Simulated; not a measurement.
# Calculations on BSiH6

**1. Relaxation**

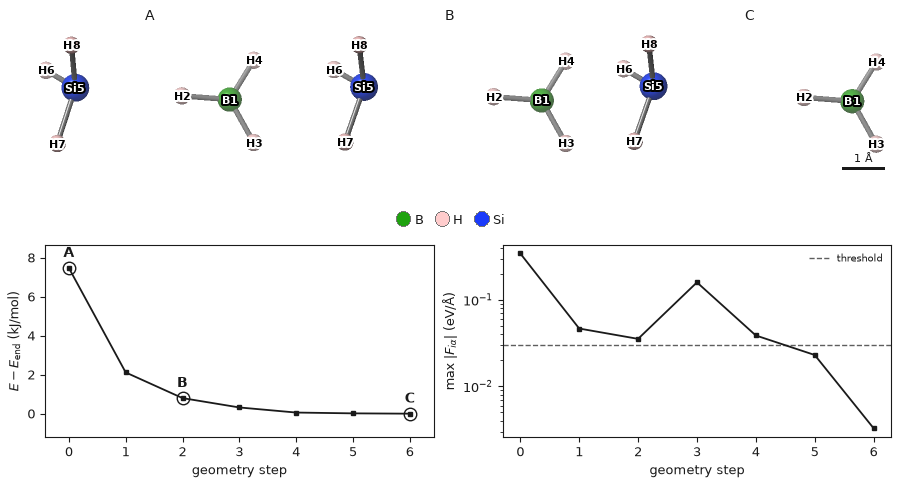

Frames of a relaxation of BSiH6 (multiplicity 2), marked on the history of the run. Style: ball-and-stick. Shown at a tilt.

The run was meant to prepare an end point of a later path (reaction) calculation, from a guessed geometry; whether the relaxed structure still is that end point isn't judged here.

Method: UKS PBE0/def2-SVP. Set-up: collinear spin; force threshold 0.03 eV/Å; at most 50 steps.

### What happens along the run?

The largest move after the best rigid fit is that of H7, 0.58 Å. By element the largest moves are H 0.58 Å, B 0.56 Å, Si 0.55 Å. Some distances before and after: B1–H2 1.201 → 1.207 Å, Si5–H6 1.500 → 1.494 Å. The energy falls by 7.47 kJ/mol in 6 geometry steps. The largest force component goes from 0.34 to 0.0033 eV/Å. The run took 14 s on 1 thread of AMD EPYC 7R43 64-Core Processor (Zen 3), on a shared host, peak memory 0.15 GiB. From step 0 to 2: B and H atoms move most (0.31 Å), energy −6.67 kJ/mol. From step 2 to 6: B and H and Si atoms move most (0.27 Å), energy −0.80 kJ/mol.

```json
{"step": "0", "E − E(0), kJ/mol": "0.00", "largest force component, eV/Å": "0.3446"}
{"step": "1", "E − E(0), kJ/mol": "-5.35", "largest force component, eV/Å": "0.0467"}
{"step": "2", "E − E(0), kJ/mol": "-6.67", "largest force component, eV/Å": "0.0354"}
{"step": "3", "E − E(0), kJ/mol": "-7.15", "largest force component, eV/Å": "0.1597"}
{"step": "4", "E − E(0), kJ/mol": "-7.41", "largest force component, eV/Å": "0.0388"}
{"step": "5", "E − E(0), kJ/mol": "-7.45", "largest force component, eV/Å": "0.0231"}
{"step": "6", "E − E(0), kJ/mol": "-7.47", "largest force component, eV/Å": "0.0033"}
```

Limits of the set-up: the start holds two separate molecules, 2.7 Å apart at their closest, whose relative position is a soft coordinate and is computed without a dispersion correction.

**2. Relaxation**

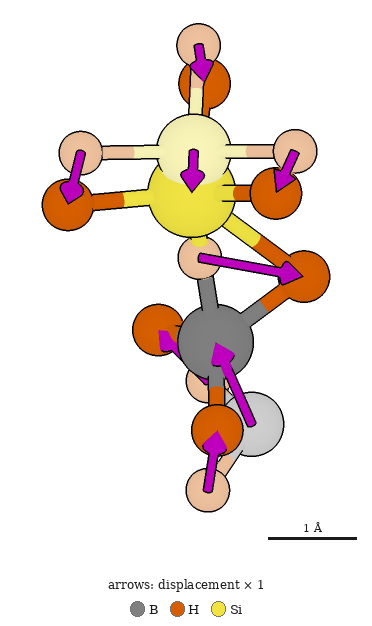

A relaxation of BSiH$_{6}$ (multiplicity 2). The starting structure is drawn faded, the final one solid; purple arrows show the displacements, at their true length. The two geometries are superimposed by the best rigid fit.

The picture is a ball-and-stick view, seen from a free direction.

The run was meant to prepare an end point of a later path (reaction) calculation, from a guessed geometry; whether the relaxed structure still is that end point isn't judged here.

Computed with UKS PBE0/def2-SVP.

Input file:
```yaml
crystal:
  periodic: [false, false, false]
  atoms:
    - { symbol: B, position_ang: [0.002943, -0.365476, -0.541301] }
    - { symbol: H, position_ang: [-0.000729, 0.053642, 1.806478] }
    - { symbol: H, position_ang: [1.085169, 0.150002, -0.662247] }
    - { symbol: H, position_ang: [-1.08647, 0.135316, -0.660244] }
    - { symbol: Si, position_ang: [-0.000431, 0.014316, 3.280003] }
    - { symbol: H, position_ang: [-0.766011, -1.180415, 3.736928] }
    - { symbol: H, position_ang: [1.408712, -0.06626, 3.760561] }
    - { symbol: H, position_ang: [-0.643185, 1.258877, 3.792021] }
magnetization:
  spin_polarized: true
  initial_magnetization: 1
basis:
  gaussian: { orbitals: def2-SVP }
hamiltonian:
  xc: pbe0
relax:
  f_tol: 0.03
  max_steps: 50
output:
  orbitals: {}
```

Launched with:
```bash
dft run input.yaml --threads 1 --pin off --max-ram 2048MiB --backend cpu --events-out ev --progress --plain --runs-dir out
```

What did the optimiser do to the structure, and how much energy did it gain?

Answer. H2 moves most after the best rigid fit: 1.33 Å. Largest moves by element: H 1.33 Å, B 1.20 Å, Si 0.57 Å. Some distances before and after: B1–Si5 3.840 → 2.105 Å, B1–H2 2.385 → 1.257 Å, H2–Si5 1.474 → 1.940 Å, Si5–H8 1.491 → 1.502 Å. New bonds form, among them: B1–H2 (2.38 → 1.26 Å), B1–Si5 (3.84 → 2.11 Å). Bond angles that change, for instance: H3–B1–H4 128.6° → 124.6°. Over 17 accepted moves (18 points after the start) the energy falls by 36.4 kcal/mol. The largest force component goes from 0.58 to 0.025 eV/Å. The line search rejected the trial step at point 16 of the run, counted from 0.

Limits of the set-up: the start holds two separate molecules, 2.4 Å apart at their closest, whose relative position is a soft coordinate and is computed without a dispersion correction.

**3. Path**

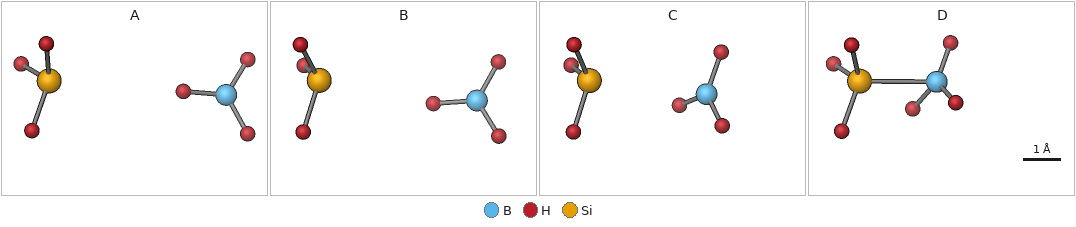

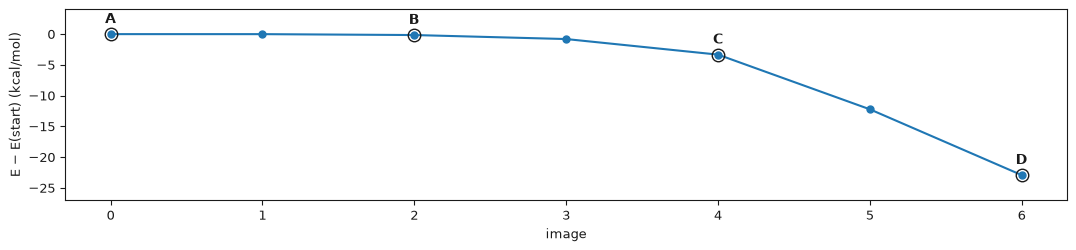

NEB run on BSiH$_{6}$ (multiplicity 2), made up at the start of BH$_{3}$ and SiH₃. Images are numbered from 0 (start) to 6 (end). Frames A to D are images 0, 2, 4, 6. The picture is a ball-and-stick view, seen at a tilt.

All numbers below come from an electronic-structure code, UKS PBE0/def2-SVP. Run with 5 movable images; climbing image; force threshold 0.03 eV/Å; iteration limit 60; starting path through a guess of the saddle point.

Question: What happens along the path, and what is the barrier?

Answer: Forming: B–Si (4.98 → 2.11 Å). No barrier shows: the energy is highest at the start, and the end lies 22.9 kcal/mol below the start. The band converged in 17 iterations. The largest component of the band force went from 2.3 to 0.02 eV/Å.

Limits of the set-up: the start holds two separate molecules, 3.8 Å apart at their closest, whose relative position is a soft coordinate and is computed without a dispersion correction.

Cost: 3.2 min on 1 thread of AMD EPYC 7R43 64-Core Processor (Zen 3), with other jobs on the host, peak memory 0.15 GiB.
